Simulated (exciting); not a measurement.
# Energy of TlRu along an even scaling of the cell

System: TlRu (2 atoms in the cell).
Method: Kohn-Sham DFT of a periodic cell, PBE, all-electron LAPW+lo, shipped species files, no spin polarisation (exciting sodium).

The 7 runs differ only in the geometry, by an even scaling of the cell at fixed fractional positions. The structure was built on a prototype by a generator; it need not be a known phase.

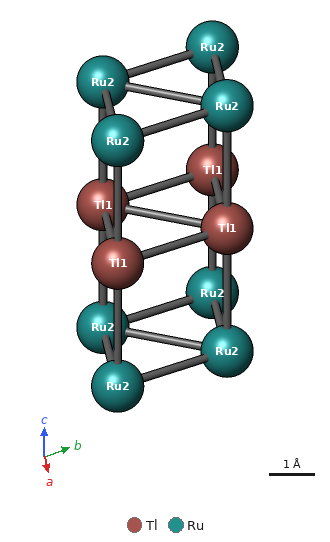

Figure 1. The structure of run 4 (ball-and-stick view of the cell of the calculation, seen at an oblique angle; atoms are numbered from 1 in the order of the input). An atom can appear more than once, as a periodic image.

## Input of run 4
```
<input>
  <title>TlRu</title>
  <structure speciespath="./" tshift="false">
    <crystal scale="1">
      <basevect>5.780860299671 0.000000000000 0.000000000000</basevect>
      <basevect>-2.890430159284 5.006371883398 0.000000000000</basevect>
      <basevect>0.000000000000 0.000000000000 11.612984031405</basevect>
    </crystal>
    <species speciesfile="Tl.xml" rmt="2.3">
      <atom coord="0.000000000000 0.000000000000 0.500000000000"/>
    </species>
    <species speciesfile="Ru.xml" rmt="2.3">
      <atom coord="0.000000000000 0.000000000000 0.000000000000"/>
    </species>
  </structure>
  <groundstate do="fromscratch" ngridk="10 10 5" rgkmax="9" gmaxvr="14" lmaxapw="10" lmaxmat="10" lmaxvr="8" xctype="GGA_PBE" stype="Fermi Dirac" swidth="0.00183747" nempty="14" ValenceRelativity="iora*" epsengy="1e-05" epspot="1e-05" maxscl="60" tforce="true" outputlevel="normal"/>
  <properties>
    <chargedensityplot>
      <plot3d>
        <box grid="16 16 31">
          <origin coord="0 0 0"/>
          <point coord="1 0 0"/>
          <point coord="0 1 0"/>
          <point coord="0 0 1"/>
        </box>
      </plot3d>
    </chargedensityplot>
    <elfplot>
      <plot3d>
        <box grid="16 16 31">
          <origin coord="0 0 0"/>
          <point coord="1 0 0"/>
          <point coord="0 1 0"/>
          <point coord="0 0 1"/>
        </box>
      </plot3d>
    </elfplot>
    <exccplot>
      <plot3d>
        <box grid="16 16 31">
          <origin coord="0 0 0"/>
          <point coord="1 0 0"/>
          <point coord="0 1 0"/>
          <point coord="0 0 1"/>
        </box>
      </plot3d>
    </exccplot>
  </properties>
</input>
```

Command:
```bash
OMP_NUM_THREADS=1 exciting_smp
```

Run 3 has the same physical settings and fractional positions; its lattice vectors (Å) are:
```
   3.038568    0.000000    0.000000
  -1.519284    2.631477    0.000000
   0.000000    0.000000    6.104081
```

## Results, with one run withheld

| run | volume per atom (Å³) | free energy per atom, from the lowest run given (meV) |
| --- | --- | --- |
| 1 | 23.408 | 0.00 |
| 2 | 23.906 | 29.47 |
| 3 | 24.404 | ? |
| 4 | 24.902 | 95.84 |
| 5 | 25.400 | 131.57 |
| 6 | 25.898 | 169.49 |
| 7 | 26.396 | 208.36 |

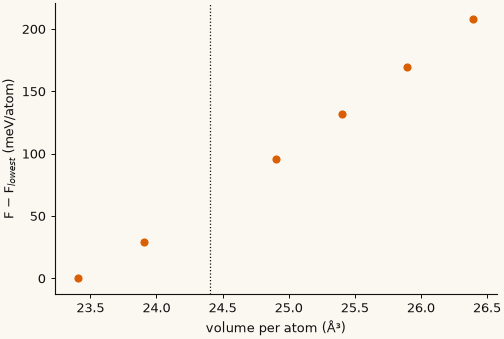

Figure 2. Free energy per atom of the runs given; the dotted line marks run 3.

Fit the runs given and predict run 3.

A cubic polynomial in V^(−2/3) (the Birch–Murnaghan form), fitted to the 6 runs given, misses them by at most 0.18 meV per atom. With x = V^(−2/3) − 0.11712 Å⁻², it reads F = 99.04 − 22669 x + 6.1855e+05 x² + 1.7589e+06 x³ (meV per atom). At run 3 it gives 61.53 meV per atom, and the run itself gives 61.42. The fit has no minimum inside this range.

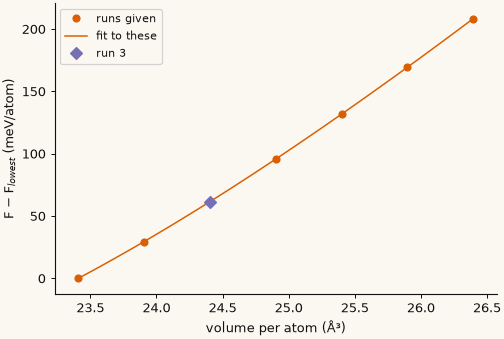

Figure 3. The fit and the withheld run.

## Some lines of the output (run 3)
```
[...]
 Fermi energy                               :         0.25807735
 DOS at Fermi energy (states/Ha/cell)       :       128.72578148
 Absolute change in total energy   (target) :  0.446132E-04  ( 0.100000E-04)
 Total energy                               :    -24820.33031064
 Fermi energy                               :         0.25807726
 DOS at Fermi energy (states/Ha/cell)       :       128.72568035
 Absolute change in total energy   (target) :  0.497130E-07  ( 0.100000E-04)
 Total energy                               :    -24820.33030496
 Fermi energy                               :         0.25807728
 DOS at Fermi energy (states/Ha/cell)       :       128.72571523
 Absolute change in total energy   (target) :  0.568424E-05  ( 0.100000E-04)
 Total energy                               :    -24820.33030826
 Fermi energy                               :         0.25807730
 DOS at Fermi energy (states/Ha/cell)       :       128.72575315
```

Notes: Spin–orbit coupling is left out, which matters for Tl.

Wall times with 2 atoms in the input: PBE equation of state (6 runs), 1.9 to 2.7 min each; PBE single point, 2.8 min. They ran on one thread of Arm Neoverse V2. This isn't a like-for-like benchmark. The hosts were shared, so the times are rough.
